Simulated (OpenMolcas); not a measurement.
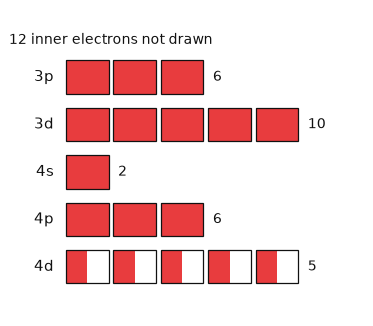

The outer shells of the leading configuration of the lowest level: a box for each of the 2l + 1 orbitals, shaded by the share of the shell that is filled, with the electron count at the right.

**Run report: Rh⁴⁺ complex, multiconfigurational calculation (part 1 of 2)**

- system: Rh⁴⁺ with 6 ligands (H2O; octahedron, 2.07 Å), with no charges around it.
- method: state-averaged CASSCF, active space 5 electrons in the shell 4d, basis ANO-RCC-VDZP on the metal and ANO-RCC-VDZP on the ligands, DKH2 scalar Hamiltonian, spin-orbit coupling by RASSI with atomic mean-field integrals (OpenMolcas)

### The input
```
&GATEWAY
Coord
19

Rh 0.0 0.0 0.0
O 2.070000 0.000000 0.000000
H 2.646978 0.779741 0.000000
H 2.646978 -0.779741 0.000000
O 0.000000 2.070000 0.000000
H 0.000000 2.646978 0.779741
H 0.000000 2.646978 -0.779741
O -2.070000 0.000000 0.000000
H -2.646978 0.779741 0.000000
H -2.646978 -0.779741 0.000000
O 0.000000 -2.070000 0.000000
H 0.000000 -2.646978 0.779741
H 0.000000 -2.646978 -0.779741
O 0.000000 0.000000 2.070000
H 0.779741 0.000000 2.646978
H -0.779741 0.000000 2.646978
O 0.000000 0.000000 -2.070000
H 0.779741 0.000000 -2.646978
H -0.779741 0.000000 -2.646978
Basis=Rh.ANO-RCC-VDZP,H.ANO-RCC-VDZP,O.ANO-RCC-VDZP
Group=XYZ
NoMove
AngMom=0.0 0.0 0.0
AMFI
RICD
&SEWARD
&RASSCF
FileOrb=start.orb
Symmetry=1
Spin=6
nActEl=5 0 0
Inactive=24 24
Ras2=5 0
CIRoot=1 1 1
SDav=1
CIMx=300
Iter=150 100
PrWF=0.3
OrbListing=Nothing
MaxOrb=0
LevShft=1.0
>>> COPY $Project.JobIph JOB001
&RASSCF
FileOrb=start.orb
Symmetry=1
Spin=4
nActEl=5 0 0
Inactive=24 24
Ras2=5 0
CIRoot=24 24 1
SDav=24
CIMx=300
Iter=150 100
PrWF=0.3
OrbListing=Nothing
MaxOrb=0
LevShft=1.0
>>> COPY $Project.JobIph JOB002
&RASSCF
FileOrb=start.orb
Symmetry=1
Spin=2
nActEl=5 0 0
Inactive=24 24
Ras2=5 0
CIRoot=75 75 1
SDav=75
CIMx=300
Iter=150 100
PrWF=0.3
OrbListing=Nothing
MaxOrb=0
LevShft=1.0
>>> COPY $Project.JobIph JOB003
&RASSI
NrOfJobIphs=3 1 24 75
1
1 2 3 4 5 6 7 8 9 10 11 12 13 14 15 16 17 18 19 20 21 22 23 24
1 2 3 4 5 6 7 8 9 10 11 12 13 14 15 16 17 18 19 20 21 22 23 24 25 26 27
28 29 30 31 32 33 34 35 36 37 38 39 40 41 42 43 44 45 46 47 48 49 50 51
52 53 54 55 56 57 58 59 60 61 62 63 64 65 66 67 68 69 70 71 72 73 74 75
IphNames
JOB001
JOB002
JOB003
EJob
SpinOrbit
DIPRint=1.0
SOCoupling=1000.0
Subsets=2
Property=9
'ANGMOM' 1 'ANGMOM' 2 'ANGMOM' 3 'MLTPL  1' 1 'MLTPL  1' 2 'MLTPL  1' 3
'AMFI' 1 'AMFI' 2 'AMFI' 3
SOProperty=3
'ANGMOM' 1 'ANGMOM' 2 'ANGMOM' 3
```

The file start.orb holds starting orbitals from an earlier step. A driver script formed the levels outside the program, from RASSI's spin-orbit matrix and the active-space energies, averaged over the components of each term or state.

Command:
```bash
OMP_NUM_THREADS=1 MOLCAS_MEM=2457 MOLCAS_PROJECT=a pymolcas a.inp > a.log  # once for each step of the input, in one work folder
```

### The program's output (extracts)
```
--- SEWARD ---
Basis set label: RH.ANO-RCC...6S5P3D1F.

      Electronic valence basis set:
      ------------------
      Associated Effective Charge  45.000000 au
      Associated Actual Charge     45.000000 au
      Nuclear Model: Point charge

      Shell  nPrim  nBasis  Cartesian Spherical Contaminant
         s      21       6        X
         p      18       5        X
         d      13       3                 X
         f       6       1                 X
                  Relativistic Douglas-Kroll-Hess integrals:
                    - DKH order of Hamiltonian: 2
                    - DKH order of Properties : 0
                  Atomic mean-field integrals
--- RASSCF ---
Wave function specifications:
      -----------------------------

      Number of closed shell electrons          96
      Number of electrons in active shells       5
      Max number of holes in RAS1 space          0
      Max nr of electrons in RAS3 space          0
      Number of inactive orbitals               48
      Number of active orbitals                  5
      Number of secondary orbitals             134
      Spin quantum number                      2.5
      State symmetry                             1
Orbital specifications:
      -----------------------

      Symmetry species                           1   2
                                                ag  au
      Frozen orbitals                            0   0
      Inactive orbitals                         24  24
      Active orbitals                            5   0
      RAS1 orbitals                              0   0
      RAS2 orbitals                              5   0
      RAS3 orbitals                              0   0
      Secondary orbitals                        64  70
      Deleted orbitals                           0   0
      Number of basis functions                 93  94
      Number of CSFs                             1
      Number of root(s) required                 1
      Iter CI   SX   CI       RASSCF       Energy    max ROT     max BLB   max BLB  Level Ln srch  Step   QN
          iter iter root      energy       change     param      element    value   shift minimum  type update
 Nr of preliminary CI iterations:   1
      Total energies have been shifted. Add                -5000.00 au
        1   1   10    1  -234.25024494    0.00E+00  -1.05E-01*  27  33 1  3.91E-01*  1.40   0.00    SX    NO
        2   1   10    1  -234.84724715   -5.97E-01* -9.74E-02   19  43 1  1.34E-01*  1.15   0.00    SX    NO
        3   1    9    1  -234.98807927   -1.41E-01* -6.57E-02   20  27 1  8.63E-02*  1.02   0.00    SX    NO
        4   1    9    1  -235.03150307   -4.34E-02*  4.07E-02   20  27 1  5.35E-02*  0.95   0.00    SX    NO
        5   1    9    1  -235.04817687   -1.67E-02*  4.86E-02   20  27 1  3.39E-02*  0.92   2.50    LS   YES
        6   1    9    1  -235.05822732   -1.01E-02*  2.30E-02   19  36 1  2.01E-02*  0.88   1.38    QN   YES
        7   1    9    1  -235.06155550   -3.33E-03*  1.21E-02   19  36 1  1.05E-02*  0.87   1.56    LS   YES
        8   1    9    1  -235.06203947   -4.84E-04*  3.79E-03    7  35 2 -1.16E-02*  0.87   1.06    QN   YES
        9   1    8    1  -235.06260984   -5.70E-04*  2.62E-03   21  33 2 -3.47E-03*  0.87   1.70    LS   YES
       10   1    8    1  -235.06272717   -1.17E-04* -3.04E-03    9  37 2  4.60E-03*  0.87   1.02    QN   YES
       11   1    8    1  -235.06282531   -9.81E-05* -4.46E-03   24  25 1  2.11E-03*  0.87   2.50    LS   YES
       12   1    8    1  -235.06288447   -5.92E-05* -3.73E-03    5  32 1 -3.46E-03*  0.87   1.09    QN   YES
       13   1    8    1  -235.06292668   -4.22E-05* -3.63E-03   21  29 1 -1.09E-03*  0.87   1.76    QN   YES
       14   1    7    1  -235.06295121   -2.45E-05*  1.20E-03    6  33 1  7.20E-04*  0.87   1.30    QN   YES
       15   1    7    1  -235.06295670   -5.49E-06*  6.17E-04    8  35 1  4.70E-04*  0.87   1.52    LS   YES
       16   1    7    1  -235.06295742   -7.20E-07* -2.65E-04    4  31 1  3.46E-04*  0.87   1.00    QN   YES
       17   1    7    1  -235.06295836   -9.38E-07* -1.68E-04   19  53 1 -1.42E-04*  0.87   1.64    LS   YES
       18   1    6    1  -235.06295853   -1.66E-07* -6.65E-05    8  35 1 -1.21E-04*  0.87   1.00    QN   YES
       19   1    5    1  -235.06295858   -5.38E-08* -4.64E-05   19  36 1  4.25E-05   0.87   1.70    LS   YES
       20   1    5    1  -235.06295859   -1.10E-08*  7.55E-06   19  36 1  2.39E-05   0.87   1.00    QN   YES
       21   1    4    1  -235.06295859   -3.00E-09  -5.49E-06   21  33 2 -8.87E-06   0.87   1.56    QN   YES
      Convergence after 21 iterations
       22   1    4    1  -235.06295860   -7.73E-10  -5.49E-06   19  30 1 -2.72E-06   0.87   1.56    QN   YES
      Natural orbitals and occupation numbers for root  1
      sym 1:   1.000000   1.000000   1.000000   1.000000   1.000000
::    RASSCF root number  1 Total energy:  -5235.06295860
--- RASSCF ---
Wave function specifications:
      -----------------------------

      Number of closed shell electrons          96
      Number of electrons in active shells       5
      Max number of holes in RAS1 space          0
      Max nr of electrons in RAS3 space          0
      Number of inactive orbitals               48
      Number of active orbitals                  5
      Number of secondary orbitals             134
      Spin quantum number                      1.5
      State symmetry                             1
Orbital specifications:
      -----------------------

      Symmetry species                           1   2
                                                ag  au
      Frozen orbitals                            0   0
      Inactive orbitals                         24  24
      Active orbitals                            5   0
      RAS1 orbitals                              0   0
      RAS2 orbitals                              5   0
      RAS3 orbitals                              0   0
      Secondary orbitals                        64  70
      Deleted orbitals                           0   0
      Number of basis functions                 93  94
      Number of CSFs                            24
      Number of root(s) required                24
      Iter CI   SX   CI       RASSCF       Energy    max ROT     max BLB   max BLB  Level Ln srch  Step   QN
          iter iter root      energy       change     param      element    value   shift minimum  type update
 Nr of preliminary CI iterations:   1
      Total energies have been shifted. Add                -5000.00 au
        1   1    9    0  -234.92839540    0.00E+00   9.53E-03   25  31 1 -1.66E-02*  0.85   0.00    SX    NO
        2   1    9    0  -234.93062678   -2.23E-03*  7.15E-03   28  34 1 -9.49E-03*  0.84   0.00    SX    NO
        3   1    9    0  -234.93162362   -9.97E-04*  5.63E-03   28  34 1 -5.72E-03*  0.84   0.00    SX    NO
        4   1    9    0  -234.93213437   -5.11E-04*  4.50E-03   24  28 1  4.49E-03*  0.83   0.00    SX    NO
        5   1    9    0  -234.93242016   -2.86E-04*  6.52E-03   24  28 1  3.63E-03*  0.83   2.50    LS   YES
        6   1    8    0  -234.93269778   -2.78E-04*  7.57E-03   24  28 1  2.36E-03*  0.83   2.21    LS   YES
        7   1    8    0  -234.93281645   -1.19E-04* -1.92E-03   16  27 1 -2.81E-03*  0.82   1.04    QN   YES
        8   1    8    0  -234.93286753   -5.11E-05* -2.83E-03   17  29 1 -2.14E-03*  0.82   2.50    LS   YES
        9   1    8    0  -234.93291517   -4.76E-05* -2.65E-03   17  29 1 -1.17E-03*  0.82   1.95    LS   YES
       10   1    8    0  -234.93292998   -1.48E-05*  9.37E-04   11  35 2 -1.52E-03*  0.82   1.02    QN   YES
       11   1    8    0  -234.93294043   -1.04E-05* -6.31E-04   21  30 1  5.84E-04*  0.82   1.15    QN   YES
       12   1    7    0  -234.93294292   -2.49E-06* -2.93E-04   21  30 1  3.18E-04*  0.82   1.47    LS   YES
       13   1    7    0  -234.93294320   -2.77E-07* -2.04E-04   21  30 1  1.94E-04*  0.82   1.00    QN   YES
       14   1    6    0  -234.93294350   -3.04E-07* -7.22E-05   21  30 1  1.03E-04*  0.82   1.37    QN   YES
       15   1    6    0  -234.93294355   -4.97E-08* -2.70E-05   21  30 1  3.52E-05   0.82   1.24    QN   YES
       16   1    5    0  -234.93294356   -6.92E-09  -1.37E-05   21  36 1  1.11E-05   0.82   1.47    QN   YES
      Convergence after 16 iterations
       17   1    5    0  -234.93294356   -1.39E-09  -1.37E-05   21  36 1  4.96E-06   0.82   1.47    QN   YES
      Natural orbitals and occupation numbers for root  1
      sym 1:   1.754132   1.233947   1.003344   0.765960   0.242617
      Natural orbitals and occupation numbers for root  2
      sym 1:   1.006393   1.001846   0.991871   1.982669   0.017221
      Natural orbitals and occupation numbers for root  3
      sym 1:   1.232471   1.755037   0.241857   1.003589   0.767046
::    RASSCF root number  1 Total energy:  -5235.05628081
::    RASSCF root number  2 Total energy:  -5235.05628081
::    RASSCF root number  3 Total energy:  -5235.05628081
::    RASSCF root number  4 Total energy:  -5235.02870726
::    RASSCF root number  5 Total energy:  -5235.02870726
::    RASSCF root number  6 Total energy:  -5235.02870726
::    RASSCF root number  7 Total energy:  -5234.96618858
::    RASSCF root number  8 Total energy:  -5234.96088230
::    RASSCF root number  9 Total energy:  -5234.96088230
::    RASSCF root number 10 Total energy:  -5234.94541467
::    RASSCF root number 11 Total energy:  -5234.94541467
::    RASSCF root number 12 Total energy:  -5234.94541467
::    RASSCF root number 13 Total energy:  -5234.94012916
::    RASSCF root number 14 Total energy:  -5234.94012916
::    RASSCF root number 15 Total energy:  -5234.90151587
::    RASSCF root number 16 Total energy:  -5234.90151587
::    RASSCF root number 17 Total energy:  -5234.90151587
::    RASSCF root number 18 Total energy:  -5234.89567020
::    RASSCF root number 19 Total energy:  -5234.83610658
::    RASSCF root number 20 Total energy:  -5234.83610658
::    RASSCF root number 21 Total energy:  -5234.83610658
::    RASSCF root number 22 Total energy:  -5234.80756271
::    RASSCF root number 23 Total energy:  -5234.80756271
::    RASSCF root number 24 Total energy:  -5234.80756271
--- RASSCF ---
Wave function specifications:
      -----------------------------

      Number of closed shell electrons          96
      Number of electrons in active shells       5
      Max number of holes in RAS1 space          0
      Max nr of electrons in RAS3 space          0
      Number of inactive orbitals               48
      Number of active orbitals                  5
      Number of secondary orbitals             134
      Spin quantum number                      0.5
      State symmetry                             1
Orbital specifications:
      -----------------------

      Symmetry species                           1   2
                                                ag  au
      Frozen orbitals                            0   0
      Inactive orbitals                         24  24
      Active orbitals                            5   0
      RAS1 orbitals                              0   0
      RAS2 orbitals                              5   0
      RAS3 orbitals                              0   0
      Secondary orbitals                        64  70
      Deleted orbitals                           0   0
      Number of basis functions                 93  94
      Number of CSFs                            75
      Number of root(s) required                75
      Iter CI   SX   CI       RASSCF       Energy    max ROT     max BLB   max BLB  Level Ln srch  Step   QN
          iter iter root      energy       change     param      element    value   shift minimum  type update
 Nr of preliminary CI iterations:   1
      Total energies have been shifted. Add                -5000.00 au
        1   1    9    0  -234.85764572    0.00E+00  -5.91E-03   25  31 1 -8.87E-03*  0.81   0.00    SX    NO
        2   1    9    0  -234.85842808   -7.82E-04* -4.05E-03   25  31 1 -5.60E-03*  0.81   0.00    SX    NO
        3   1    9    0  -234.85876001   -3.32E-04* -3.23E-03   22  26 1 -3.22E-03*  0.81   0.00    SX    NO
        4   1    8    0  -234.85892350   -1.63E-04* -2.51E-03   22  26 1 -2.51E-03*  0.80   0.00    SX    NO
        5   1    8    0  -234.85901214   -8.86E-05* -3.70E-03   22  26 1 -2.02E-03*  0.80   2.50    LS   YES
        6   1    8    0  -234.85909702   -8.49E-05* -3.84E-03   22  26 1 -1.28E-03*  0.80   2.06    LS   YES
        7   1    8    0  -234.85912754   -3.05E-05*  1.01E-03   17  29 1  1.26E-03*  0.80   1.02    QN   YES
        8   1    8    0  -234.85914260   -1.51E-05*  1.49E-03   17  29 1  1.02E-03*  0.80   2.50    LS   YES
        9   1    7    0  -234.85915643   -1.38E-05*  1.26E-03   17  29 1  6.58E-04*  0.80   1.85    LS   YES
       10   1    8    0  -234.85916012   -3.69E-06*  4.65E-04   25  31 1 -3.91E-04*  0.80   1.01    QN   YES
       11   1    7    0  -234.85916177   -1.65E-06*  1.55E-04   21  30 1  3.28E-04*  0.80   1.17    QN   YES
       12   1    7    0  -234.85916226   -4.88E-07*  8.78E-05   21  30 1  1.46E-04*  0.80   1.35    QN   YES
       13   1    6    0  -234.85916233   -6.83E-08* -2.02E-05   21  30 1  4.66E-05   0.80   1.15    QN   YES
       14   1    5    0  -234.85916233   -6.04E-09   1.13E-05   21  30 1  1.71E-05   0.80   1.59    QN   YES
      Convergence after 14 iterations
       15   1    5    0  -234.85916234   -1.39E-09   1.13E-05   21  36 1  5.70E-06   0.80   1.59    QN   YES
      Natural orbitals and occupation numbers for root  1
      sym 1:   1.973004   1.972227   0.009959   0.029155   1.015655
      Natural orbitals and occupation numbers for root  2
      sym 1:   1.983265   1.979789   0.016243   0.015145   1.005558
      Natural orbitals and occupation numbers for root  3
      sym 1:   1.003909   0.016606   1.984239   0.013568   1.981678
::    RASSCF root number  1 Total energy:  -5235.09777832
::    RASSCF root number  2 Total energy:  -5235.09777832
::    RASSCF root number  3 Total energy:  -5235.09777832
::    RASSCF root number  4 Total energy:  -5235.00965016
::    RASSCF root number  5 Total energy:  -5235.00965016
::    RASSCF root number  6 Total energy:  -5235.00965016
::    RASSCF root number  7 Total energy:  -5235.00377608
::    RASSCF root number  8 Total energy:  -5234.99964009
::    RASSCF root number  9 Total energy:  -5234.99964009
::    RASSCF root number 10 Total energy:  -5234.99964009
::    RASSCF root number 11 Total energy:  -5234.98668842
::    RASSCF root number 12 Total energy:  -5234.98668842
::    RASSCF root number 13 Total energy:  -5234.96868171
::    RASSCF root number 14 Total energy:  -5234.96868171
::    RASSCF root number 15 Total energy:  -5234.96868171
::    RASSCF root number 16 Total energy:  -5234.96051569
::    RASSCF root number 17 Total energy:  -5234.96051569
::    RASSCF root number 18 Total energy:  -5234.96051569
::    RASSCF root number 19 Total energy:  -5234.94058442
::    RASSCF root number 20 Total energy:  -5234.92990595
::    RASSCF root number 21 Total energy:  -5234.92990595
::    RASSCF root number 22 Total energy:  -5234.91863686
::    RASSCF root number 23 Total energy:  -5234.90617868
::    RASSCF root number 24 Total energy:  -5234.90617868
::    RASSCF root number 25 Total energy:  -5234.90617868
::    RASSCF root number 26 Total energy:  -5234.89717249
::    RASSCF root number 27 Total energy:  -5234.89717249
::    RASSCF root number 28 Total energy:  -5234.88653883
::    RASSCF root number 29 Total energy:  -5234.88653883
::    RASSCF root number 30 Total energy:  -5234.88653883
```

(Continued in part 2.) Outcome of the run: converged.

Cost: the OpenMolcas run behind this (19 atoms in its input) took 1.7 min of wall time on one thread of Intel Xeon Platinum 8259CL (Skylake/Cascade Lake). The host was shared with other jobs, which can slow a run.
